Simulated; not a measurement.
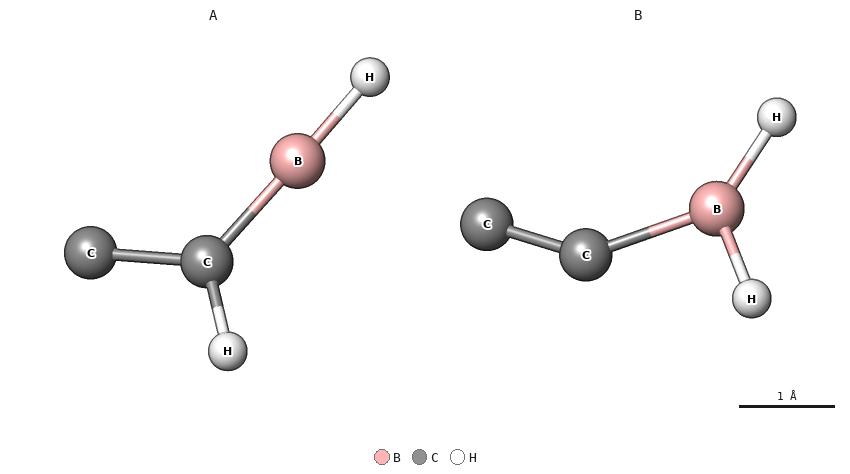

Two geometries of C₂H₂B (charge +1), drawn at one scale. One is the start of a relaxation, the other its converged end. The picture is a ball-and-stick view, seen at a tilt.

Computed with an electronic-structure code, RKS PBE0-D4/def2-TZVP. Settings: force threshold 0.005 eV/Å; at most 200 steps.

**Which of the two is the end point?**

Structure A is the relaxed one. The largest move after the best rigid fit is that of an H atom, 1.19 Å. Largest moves by element: H 1.19 Å, C 0.54 Å, B 0.54 Å. Some distances before and after: B–H 1.192 → 2.240 Å, C–H 2.021 → 1.106 Å, C–C 1.204 → 1.326 Å, B–C 1.488 → 1.434 Å. New bonds form: C–H (2.02 → 1.11 Å). Bonds break: B–H (1.19 → 2.24 Å). Among the angles between lasting bonds that change: C–B–H 138.0° → 178.6°, B–C–C 142.6° → 121.6°. After 13 geometry steps the energy has fallen by 83.2 kcal/mol. Largest force component: 7 eV/Å at the start, 0.0021 eV/Å at the end. The run took 12 s on 2 threads of Arm Neoverse V2, with other jobs on the host.
